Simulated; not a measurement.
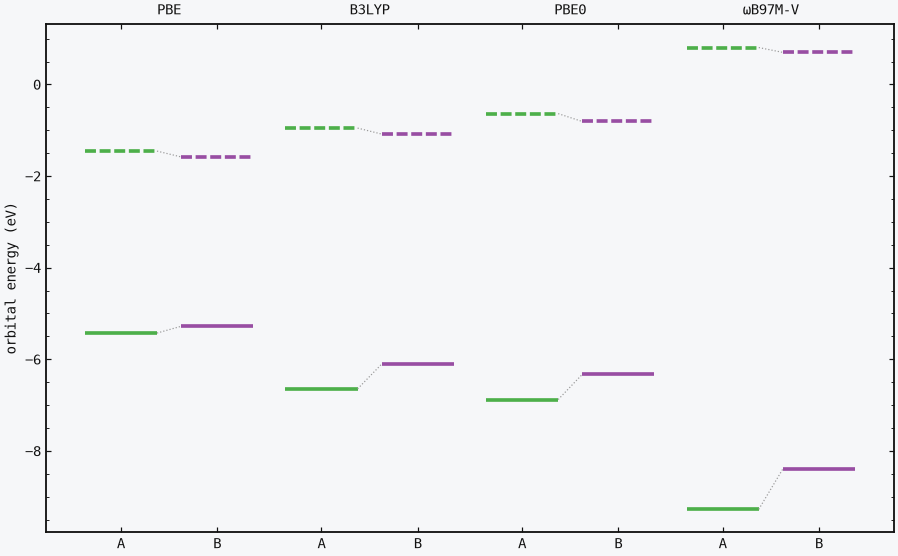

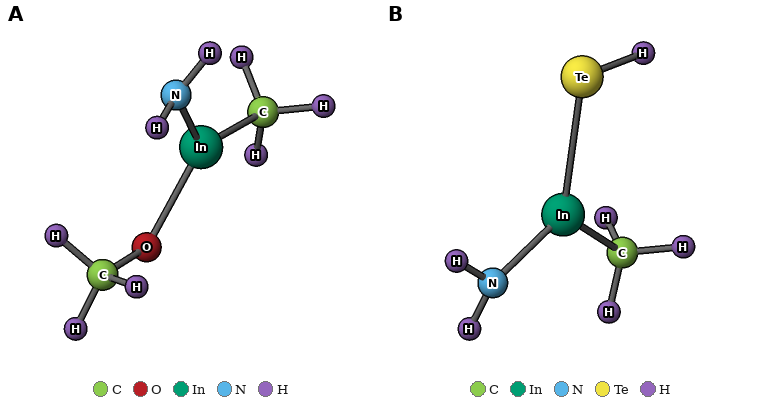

One change: A, C₂H₈InNO (SMILES C[O][In]([CH3])[NH2]), becomes B, CH₆InNTe (SMILES [CH3][In]([NH2])[TeH]). CH₃O (bound through O) on In is replaced by TeH. HOMO (solid) and LUMO (dashed) computed in def2-TZVPP at PBE0-D4/def2-TZVP geometries, both minima by their frequencies, gas phase. Empty levels above zero depend strongly on the basis.

> What does the change do to HOMO and LUMO?

PBE: the HOMO rises by 0.15 eV, the LUMO falls by 0.13 eV, and the separation goes from 3.97 to 3.70 eV. B3LYP: the HOMO rises by 0.54 eV, the LUMO falls by 0.13 eV, and the separation goes from 5.69 to 5.02 eV. PBE0: the HOMO rises by 0.55 eV, the LUMO falls by 0.17 eV, and the separation goes from 6.24 to 5.52 eV. ωB97M-V: the HOMO rises by 0.88 eV, the LUMO falls by 0.11 eV, and the separation goes from 10.08 to 9.09 eV.

> Do the functionals agree on the effect?

They agree on the direction for both levels; the HOMO shift lies between 0.15 and 0.88 eV and the LUMO shift between −0.17 and −0.11 eV, while the separations themselves differ by up to 6.1 eV between functionals.

Known limits of this run: core potentials past krypton; spin-orbit coupling is left out, and with In and Te it can shift these values; one conformer of each flexible molecule.
